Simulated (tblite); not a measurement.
# C2H2F2Si (SMILES FC1=C(F)[SiH2]1): levels of theory compared

Aim: a comparison of 3 runs (GFN2-xTB, GFN1-xTB, IPEA1-xTB) of C2H2F2Si. 

The results are computed with tblite 0.8.0.

## Step 1: The system as given

C2H2F2Si has 7 atoms, charge 0, and is taken as a singlet. As SMILES, `FC1=C(F)[SiH2]1`. The start is not the relaxed shape. At this shape the atoms don't form one bonded unit as the SMILES string has it.

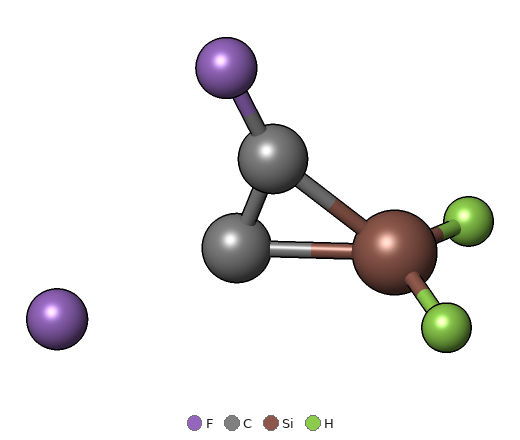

Viewed from a chosen angle; fluorine purple, carbon grey, silicon brown, hydrogen green.

## Step 2: Energy and gradient at GFN2-xTB (run 1)

start.xyz

```xyz
7

F      0.848984    -0.868464     2.279066
C      0.658754     0.013086     1.286716
C      0.053864     0.020896     0.099066
F     -1.185740    -1.551870    -1.247530
Si     0.833894     1.690346     0.460946
H      0.010324     2.811816     0.882686
H      2.085524     2.078226    -0.170044
```

calc.py

```python
import json
import numpy as np
from ase.io import read
from tblite.ase import TBLite
from ase.units import Debye

system = read("start.xyz")
start = system.get_positions()

system.calc = TBLite(method="GFN2-xTB", accuracy=0.1)
print(f"Energy: {system.get_potential_energy():.6f} eV")
print(f"Dipole: {np.linalg.norm(system.get_dipole_moment()) / Debye:.4f} D")
for a, q in zip(system, system.get_charges()):
    print(f"{a.symbol}{a.index + 1} {q:+.4f}")
print("Forces (eV/angstrom):")
for a, F in zip(system, system.get_forces()):
    print(f"{a.symbol:<2} {F[0]:11.6f} {F[1]:11.6f} {F[2]:11.6f}")
json.dump(dict(energy=system.get_potential_energy(), forces=system.get_forces().tolist(), dipole=system.get_dipole_moment().tolist(), charges=system.get_charges().tolist(),
               symbols=system.get_chemical_symbols(), start=start.tolist(), final=system.positions.tolist()), open("results.json", "w"))
```

Run with:

```bash
$ python calc.py
```

What it wrote:

```text
------------------------------------------------------------
  cycle        total energy    energy error   density error
------------------------------------------------------------
      1     -15.81409472884  -1.5921090E+01   3.8335279E-01
      2     -15.85309704585  -3.9002317E-02   3.0510868E-01
      3     -16.10034267468  -2.4724563E-01   2.3459582E-01
      4     -15.75004183562   3.5030084E-01   2.2777649E-01
      5     -16.11271237104  -3.6267054E-01   1.6667112E-01
      6     -16.21213553346  -9.9423162E-02   1.1021071E-01
      7     -16.21462735609  -2.4918226E-03   9.2119316E-02
      8     -16.26414222267  -4.9514867E-02   3.4015865E-02
      9     -16.26267608975   1.4661329E-03   3.6952118E-02
     10     -16.27123923134  -8.5631416E-03   6.2584233E-03
     11     -16.27149189846  -2.5266711E-04   1.6863971E-03
     12     -16.27148528937   6.6090908E-06   1.7639079E-03
     13     -16.27150502760  -1.9738234E-05   2.9451229E-04
     14     -16.27150515739  -1.2978847E-07   1.6843919E-04
     15     -16.27150471679   4.4059901E-07   2.8614620E-04
     16     -16.27150522471  -5.0791560E-07   3.2254542E-05
     17     -16.27150523280  -8.0945775E-09   7.9824625E-06
     18     -16.27150523279   5.0874860E-12   3.1780128E-06
     19     -16.27150523282  -2.1461943E-11   1.2044388E-06
------------------------------------------------------------

 total:                                   0.005 sec
Energy: -442.770210 eV
Dipole: 8.8026 D
F1 -0.1493
C2 +0.1149
C3 -0.0658
F4 -0.3748
Si5 +0.4870
H6 -0.0061
H7 -0.0059
Forces (eV/angstrom):
F     0.133404    1.157348   -0.560013
C    -1.423019   -3.125312   -0.582826
C     0.420453   -0.259755    0.975602
F     0.914776    1.138515    1.010088
Si   -0.164140    1.050480   -1.063060
H     0.061694    0.022991    0.108734
H     0.056832    0.015734    0.111474
```

It took 0.81 s on 1 thread of Intel Xeon at 2.70GHz, shared host.

## Step 3: Energy and gradient at GFN1-xTB (run 2)

run.py

```python
import json
import numpy as np
from tblite.interface import Calculator
from tblite.interface import symbols_to_numbers

geometry = """
F      0.848984    -0.868464     2.279066
C      0.658754     0.013086     1.286716
C      0.053864     0.020896     0.099066
F     -1.185740    -1.551870    -1.247530
Si     0.833894     1.690346     0.460946
H      0.010324     2.811816     0.882686
H      2.085524     2.078226    -0.170044
"""
lines = [l.split() for l in geometry.strip().splitlines()]
symbols = [l[0] for l in lines]
numbers = np.array(symbols_to_numbers(symbols))
positions = np.array([l[1:4] for l in lines], float) / 0.5291772

xtb = Calculator("GFN1-xTB", numbers, positions, charge=0, uhf=0)
xtb.set("accuracy", 0.1)
sp = xtb.singlepoint()

print(f"Energy: {sp.get('energy') * 627.5095:.8f} kcal/mol")
eps = np.atleast_2d(sp.get("orbital-energies")) * 27.211386
occ = np.atleast_2d(sp.get("orbital-occupations"))
filled = occ.sum(axis=0) if eps.shape[0] == 1 else occ[0]
homo = np.nonzero(filled > 0.5)[0].max()
print(f"HOMO {eps[0, homo]:.4f} eV")
if homo + 1 < eps.shape[1]:
    print(f"LUMO {eps[0, homo + 1]:.4f} eV, gap {eps[0, homo + 1] - eps[0, homo]:.4f} eV")
mu = sp.get("dipole") * 2.541746
print(f"Dipole moment: {np.linalg.norm(mu):.4f} D, components " + " ".join(f"{c:.4f}" for c in mu))
q = sp.get("charges")
g = sp.get("gradient")
print("atom     charge      dE/dx        dE/dy        dE/dz   (Eh/bohr)")
for i, s in enumerate(symbols):
    print(f"{s:<2}{i + 1:<3} {q[i]:9.4f} {g[i, 0]:12.7f} {g[i, 1]:12.7f} {g[i, 2]:12.7f}")
print(f"gradient norm {np.linalg.norm(g):.6f} Eh/bohr")
out = {k: np.asarray(sp.get(k)).tolist() for k in ("energy", "gradient", "charges", "dipole", "orbital-energies", "orbital-occupations")}
out.update(symbols=symbols, positions=(positions * 0.529177210903).tolist())
json.dump(out, open("results.json", "w"))
```

Run with:

```bash
$ python run.py
```

What it wrote:

```text
------------------------------------------------------------
  cycle        total energy    energy error   density error
------------------------------------------------------------
      1     -16.99976816450  -1.7098372E+01   5.5758854E-01
      2     -17.17988166262  -1.8011350E-01   3.3726256E-01
      3     -17.01507376586   1.6480790E-01   3.6065697E-01
      4     -17.15597563039  -1.4090186E-01   1.8277215E-01
      5     -16.91304523522   2.4293040E-01   3.0169284E-01
      6     -17.20699893460  -2.9395370E-01   6.9826684E-02
      7     -17.21960585620  -1.2606922E-02   1.2928461E-02
      8     -17.21966601018  -6.0153981E-05   1.2682461E-02
      9     -17.22007061441  -4.0460423E-04   7.1540416E-04
     10     -17.22006100546   9.6089514E-06   1.9599000E-03
     11     -17.22007191157  -1.0906110E-05   1.9822479E-04
     12     -17.22007194206  -3.0484241E-08   1.7138021E-04
     13     -17.22007202501  -8.2953420E-08   1.0163690E-05
     14     -17.22007202530  -2.8741098E-10   1.6657504E-06
------------------------------------------------------------

 total:                                   0.004 sec
Energy: -10805.75878656 kcal/mol
HOMO -11.2856 eV
LUMO -10.3798 eV, gap 0.9057 eV
Dipole moment: 9.4826 D, components 4.4817 7.5890 3.4988
atom     charge      dE/dx        dE/dy        dE/dz   (Eh/bohr)
F 1     -0.2009    0.0014222   -0.0177598    0.0154671
C 2      0.2291    0.0100351    0.0396742   -0.0085796
C 3      0.0315    0.0008087   -0.0005645    0.0026892
F 4     -0.4246   -0.0213081   -0.0264980   -0.0235577
Si5      0.4036    0.0088473    0.0029442    0.0153973
H 6     -0.0194   -0.0015053    0.0015722    0.0000805
H 7     -0.0193    0.0017001    0.0006318   -0.0014968
gradient norm 0.066020 Eh/bohr
```

It took 0.16 s on 1 thread of Intel Xeon at 2.70GHz, shared host.

## Step 4: Energy and forces at IPEA1-xTB (run 3)

run.py

```python
import json
import numpy as np
from tblite.interface import Calculator

symbols = ["F", "C", "C", "F", "Si", "H", "H"]
numbers = np.array([9, 6, 6, 9, 14, 1, 1])
positions = np.array([  # bohr
    [1.604347, -1.641159, 4.306811],
    [1.244865, 0.024729, 2.431541],
    [0.101788, 0.039488, 0.187208],
    [-2.240724, -2.932609, -2.357490],
    [1.575831, 3.194291, 0.871062],
    [0.019510, 5.313562, 1.668035],
    [3.941069, 3.927278, -0.321337],
])

xtb = Calculator("IPEA1-xTB", numbers, positions, charge=0, uhf=0)
xtb.set("verbosity", 0)
xtb.set("accuracy", 0.1)
xtb.add("spin-polarization", 1.0)
wfn = xtb.singlepoint()

print(f"Energy: {wfn.get('energy'):.8f} Eh")
eps = np.atleast_2d(wfn.get("orbital-energies")) * 27.211386
occ = np.atleast_2d(wfn.get("orbital-occupations"))
filled = occ.sum(axis=0) if eps.shape[0] == 1 else occ[0]
homo = np.nonzero(filled > 0.5)[0].max()
print("  MO   occupation   energy/eV")
for i in range(max(0, homo - 4), min(eps.shape[1], homo + 5)):
    print(f"{i + 1:4d} {filled[i]:10.4f} {eps[0, i]:12.4f}")
mu = wfn.get("dipole") * 2.541746
print(f"|mu|: {np.linalg.norm(mu):.4f} D, components " + " ".join(f"{c:.4f}" for c in mu))
q = wfn.get("charges")
g = wfn.get("gradient")
print("atom     charge      dE/dx        dE/dy        dE/dz   (Eh/bohr)")
for i, s in enumerate(symbols):
    print(f"{s:<2}{i + 1:<3} {q[i]:9.4f} {g[i, 0]:12.7f} {g[i, 1]:12.7f} {g[i, 2]:12.7f}")
print(f"gradient norm {np.linalg.norm(g):.6f} Eh/bohr")
out = {k: np.asarray(wfn.get(k)).tolist() for k in ("energy", "gradient", "charges", "dipole", "orbital-energies", "orbital-occupations")}
out.update(symbols=symbols, positions=(positions * 0.529177210903).tolist())
json.dump(out, open("results.json", "w"))
```

Run with:

```bash
$ python run.py
```

What it wrote:

```text
Energy: -18.37803622 Eh
  MO   occupation   energy/eV
  10     1.0000     -13.9913
  11     1.0000     -13.6802
  12     1.0000     -11.9177
  13     1.0000     -11.6802
  14     1.0000     -11.6790
  15     0.0000     -10.4260
  16     0.0000      -7.9190
  17     0.0000      -7.6296
  18     0.0000      -7.2998
|mu|: 11.7919 D, components 5.6630 9.2223 4.6828
atom     charge      dE/dx        dE/dy        dE/dz   (Eh/bohr)
F 1     -0.0984    0.0019345   -0.0319413    0.0264938
C 2      0.1391    0.0215610    0.0693044   -0.0068611
C 3      0.0698   -0.0106927   -0.0106678   -0.0126782
F 4     -0.5053   -0.0246336   -0.0299588   -0.0276956
Si5      0.3779    0.0081237   -0.0105980    0.0234285
H 6      0.0084   -0.0073821    0.0100855    0.0033229
H 7      0.0085    0.0110891    0.0037760   -0.0060102
gradient norm 0.103774 Eh/bohr
```

Run time: 0.21 s. Hardware: 1 thread of Intel Xeon at 2.70GHz, shared host.

## Step 5: All runs side by side

| run | level | spin polarization | energy (Eh) | dipole moment (D) | largest force (eV/Å) | wall time |
| --- | --- | --- | --- | --- | --- | --- |
| 1 | GFN2-xTB | – | -16.271505 | 8.80 | 3.483 | 0.81 s |
| 2 | GFN1-xTB | – | -17.220072 | 9.48 | 2.150 | 0.16 s |
| 3 | IPEA1-xTB | 1 | -18.378036 | 11.79 | 3.749 | 0.21 s |

## Step 6: Outcome

| quantity | value |
| --- | --- |
| run 3: total energy | -18.37804 Eh |
| run 3: dipole moment | 11.79 D |
| run 3: HOMO energy | -11.68 eV |
| run 3: LUMO energy | -10.43 eV |
| run 3: HOMO–LUMO gap | 1.25 eV |
| run 3: largest force on an atom | 3.749 eV/Å |

The dipole moment runs from 8.80 D (GFN2-xTB) to 11.79 D (IPEA1-xTB). All runs together took 1.2 s, the longest 0.81 s.
